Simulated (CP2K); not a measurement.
**SiClOF2 (SMILES [O][Si](F)(F)Cl): PM6**

What is the vertical ionisation energy of SiClOF2 at PM6? 

Program for the calculation: CP2K 2026.2.

13 further runs of the same task are left out: 11 that didn't finish, 2 set aside as unsound or not needed.

## (1) The structure to begin with

The species is SiClOF2 (5 atoms), meant as a doublet with charge 0. As SMILES, `[O][Si](F)(F)Cl`. Geometry: relaxed at PBE0-D4/def2-TZVP.

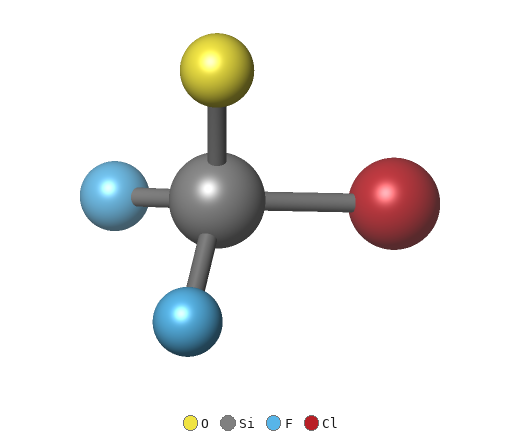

Viewed from a chosen angle; oxygen yellow, silicon grey, fluorine blue, chlorine red.

## (2) The energy at PM6

The input, mol.inp:

```
&GLOBAL
 PROJECT mol
 RUN_TYPE ENERGY
 PRINT_LEVEL MEDIUM
&END GLOBAL
&FORCE_EVAL
 METHOD QUICKSTEP
 &DFT
  CHARGE 0
  MULTIPLICITY 2
  UNRESTRICTED_KOHN_SHAM T
  &QS
   METHOD PM6
   EPS_DEFAULT 1.0E-10
   &SE
    &COULOMB
     CUTOFF [angstrom] 50
     RC_RANGE [angstrom] 0
    &END COULOMB
    &EXCHANGE
     CUTOFF [angstrom] 50
     RC_RANGE [angstrom] 0
    &END EXCHANGE
   &END SE
  &END QS
  &POISSON
   PERIODIC NONE
   POISSON_SOLVER ANALYTIC
  &END POISSON
  &SCF
   SCF_GUESS ATOMIC
   EPS_SCF 1.0E-06
   MAX_SCF 150
   ADDED_MOS 4
   &DIAGONALIZATION
    ALGORITHM STANDARD
   &END DIAGONALIZATION
   &MIXING
    METHOD DIRECT_P_MIXING
    ALPHA 0.4
   &END MIXING
  &END SCF
  &PRINT
   &MOMENTS
    PERIODIC F
    REFERENCE COM
    MAX_MOMENT 1
   &END MOMENTS
   &MO ON
    ENERGIES T
    OCCUPATION_NUMBERS T
    NDIGITS 6
    &EACH
     QS_SCF 0
    &END EACH
    ADD_LAST NUMERIC
   &END MO
   &HIRSHFELD OFF
   &END HIRSHFELD
  &END PRINT
 &END DFT
 &SUBSYS
  &CELL
   ABC [angstrom] 14.6 14.9 14.4
   PERIODIC NONE
  &END CELL
  &COORD
   O      6.863600     7.551000     8.382600
   Si     7.107700     7.410100     6.765800
   F      6.662100     6.009000     6.217500
   F      8.618400     7.576700     6.376300
   Cl     5.981600     8.891000     6.017400
  &END COORD
 &END SUBSYS
&END FORCE_EVAL
```

Launch:

```bash
$ OMP_NUM_THREADS=1 cp2k.psmp -i mol.inp > mol.out 2>&1
```

Output:

```text
CP2K| version string:                                       CP2K version 2026.2
[...]
 GLOBAL| Method name                                                        CP2K
[...]
 GLOBAL| Run type                                                         ENERGY
[...]
                             - Atoms:                                          5
[...]
                             - Spherical basis functions:                     30
[...]
 Number of electrons:                                                         16
[...]
     1 P_Mix/Diag. 0.40E+00    0.0     0.78629484       -53.6246490043 -5.36E+01
[...]
    24 DIIS/Diag.  0.71E-06    0.0     0.00000077       -57.5081827133 -5.23E-12
  *** SCF run converged in    24 steps ***
  Core-core repulsion energy [eV]:                           1924.19769010010486
  Core Hamiltonian energy [eV]:                             -2605.02100146577322
  Two-electron integral energy [eV]:                        -1768.10784667884400
  Electronic energy [eV]:                                   -3489.07492480519568
  Total energy [eV]:                                        -1564.87723470509036
  Atomic reference energy [eV]:                              1554.95840787653538
  Heat of formation [kcal/mol]:                              -228.73359863873907
[...]
 SE_DIPOLE| Moment [Debye]          0.49314282      -0.62240190       0.05351345
 SE_DIPOLE| Derivative [a.u.]       0.00000000       0.00000000       0.00000000
 ENERGY| Total FORCE_EVAL ( QS ) energy [hartree]            -57.508182713318703
[...]
```

Wall time 0.3 s (1 thread of Arm Neoverse V1, shared host).

## (3) The singlet cation at the same level

The input, job.inp:

```
&FORCE_EVAL
    METHOD Quickstep
    &DFT
        CHARGE 1
        MULTIPLICITY 1
        # Quickstep
        &QS
            METHOD PM6
            EPS_DEFAULT 1.0E-10
            &SE
                &COULOMB
                    CUTOFF [angstrom] 50
                    RC_RANGE [angstrom] 0
                &END COULOMB
                &EXCHANGE
                    CUTOFF [angstrom] 50
                    RC_RANGE [angstrom] 0
                &END EXCHANGE
            &END SE
        &END QS
        # cluster boundary conditions
        &POISSON
            PERIODIC NONE
            POISSON_SOLVER ANALYTIC
        &END POISSON
        &SCF
            SCF_GUESS ATOMIC
            EPS_SCF 1.0E-06
            MAX_SCF 150
            ADDED_MOS 4
            &DIAGONALIZATION
                ALGORITHM STANDARD
            &END DIAGONALIZATION
            &MIXING
                METHOD DIRECT_P_MIXING
                ALPHA 0.4
            &END MIXING
        &END SCF
        # extra output
        &PRINT
            &MOMENTS
                PERIODIC F
                REFERENCE COM
                MAX_MOMENT 1
            &END MOMENTS
            &MO ON
                ENERGIES T
                OCCUPATION_NUMBERS T
                NDIGITS 6
                &EACH
                    QS_SCF 0
                &END EACH
                ADD_LAST NUMERIC
            &END MO
            &HIRSHFELD OFF
            &END HIRSHFELD
        &END PRINT
    &END DFT
    &SUBSYS
        # vacuum box
        &CELL
            ABC [angstrom] 14.6 14.9 14.4
            PERIODIC NONE
        &END CELL
        &COORD
            O      6.863600     7.551000     8.382600
            Si     7.107700     7.410100     6.765800
            F      6.662100     6.009000     6.217500
            F      8.618400     7.576700     6.376300
            Cl     5.981600     8.891000     6.017400
        &END COORD
    &END SUBSYS
&END FORCE_EVAL

&GLOBAL
    PROJECT_NAME job
    RUN_TYPE ENERGY
    PRINT_LEVEL MEDIUM
&END GLOBAL
```

Launch:

```bash
$ OMP_NUM_THREADS=1 cp2k.psmp -i job.inp > job.out 2>&1
```

Output:

```text
CP2K| version string:                                       CP2K version 2026.2
[...]
 GLOBAL| Method name                                                        CP2K
[...]
 GLOBAL| Run type                                                         ENERGY
[...]
                             - Atoms:                                          5
[...]
                             - Spherical basis functions:                     30
[...]
 Number of electrons:                                                         30
[...]
     1 P_Mix/Diag. 0.40E+00    0.0     0.97479951       -53.6550737981 -5.37E+01
[...]
    21 DIIS/Diag.  0.14E-06    0.0     0.00000059       -57.0076428316 -1.39E-12
  *** SCF run converged in    21 steps ***
  Core-core repulsion energy [eV]:                           1924.19769010010486
  Core Hamiltonian energy [eV]:                             -2549.45182273998353
  Two-electron integral energy [eV]:                        -1852.00543841757781
  Electronic energy [eV]:                                   -3475.45454194877220
  Total energy [eV]:                                        -1551.25685184866757
  Atomic reference energy [eV]:                              1554.95840787653538
  Heat of formation [kcal/mol]:                                85.35991659614783
[...]
 SE_DIPOLE| Moment [Debye]          2.99027367      -3.76877152       0.35182193
 SE_DIPOLE| Derivative [a.u.]       0.00000000       0.00000000       0.00000000
 ENERGY| Total FORCE_EVAL ( QS ) energy [hartree]            -57.007642831619847
[...]
```

Run time: 0.28 s. Hardware: 1 thread of Arm Neoverse V1, shared host.

## (4) Results

Level: PM6.

| quantity | value |
| --- | --- |
| doublet SiClOF2: total energy | -57.50818 Eh |
| doublet SiClOF2: dipole moment | 0.80 D |
| doublet SiClOF2: HOMO energy (highest over α and β) | -11.80 eV |
| doublet SiClOF2: LUMO energy (lowest over α and β) | -4.40 eV |
| doublet SiClOF2: heat of formation | -228.7 kcal/mol |
| singlet cation: total energy | -57.00764 Eh |
| singlet cation: HOMO energy | -18.16 eV |
| singlet cation: LUMO energy | -12.81 eV |
| singlet cation: HOMO–LUMO gap | 5.35 eV |
| singlet cation: heat of formation | 85.4 kcal/mol |
| vertical ionisation energy (to the singlet cation) | 13.620 eV |

Removing an electron at fixed nuclei costs 13.62 eV (314 kcal/mol). Only the singlet of the ionised species was computed; a triplet could lie lower.
